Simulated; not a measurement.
# Neighbours in CsPbBr₃, shell by shell

CsPbBr₃ (space group R3̄c, No. 167), a = 8.270 Å and c = 18.833 Å. Cell and atoms were relaxed with LDA.

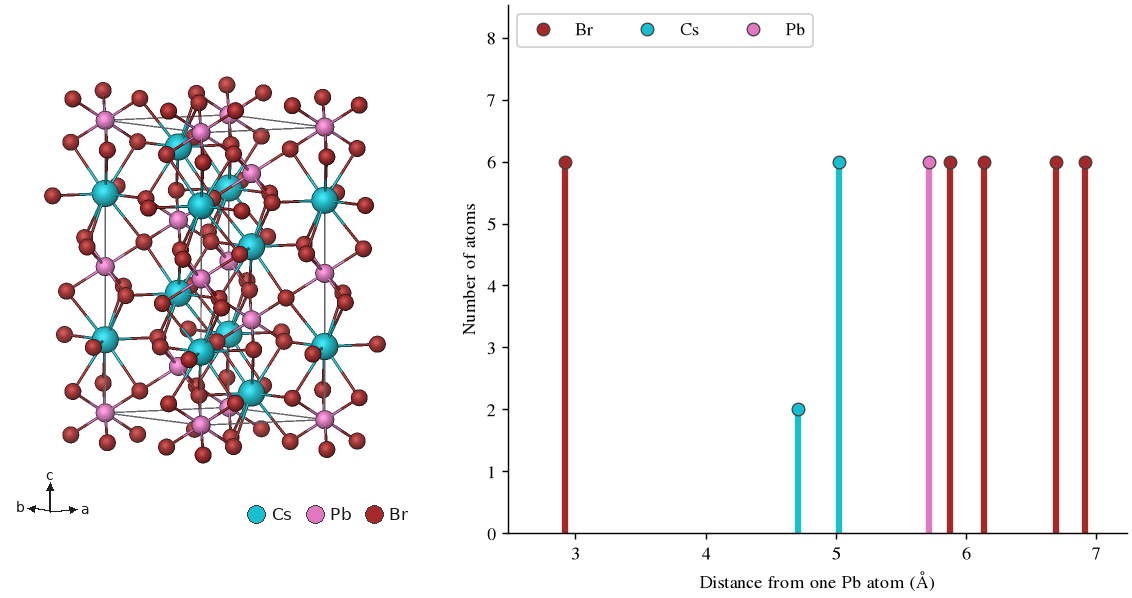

Counting outward from one Pb, the atoms come in shells: 6 Br at 2.92 Å, 2 Cs at 4.71 Å, 6 Cs at 5.03 Å and 6 Pb at 5.71 Å. These are the distances at which a pair distribution function of the crystal peaks. The nearest other Pb atoms lie 5.71 Å away, 1.95 times as far as the first shell.

| distance (Å) | element | atoms |
| --- | --- | --- |
| 2.923 | Br | 6 |
| 4.708 | Cs | 2 |
| 5.026 | Cs | 6 |
| 5.714 | Pb | 6 |
| 5.877 | Br | 6 |
| 6.134 | Br | 6 |
| 6.690 | Br | 6 |
| 6.917 | Br | 6 |

This arrangement was built for the calculation; it isn't taken from a measured crystal.

The run (cell relaxation, LDA, CsPbBr3, 10 atoms, k-mesh 6×6×6, cutoff 420 eV) took 17 s on 4 threads of Intel Xeon Platinum 8488C (Sapphire Rapids), shared host.
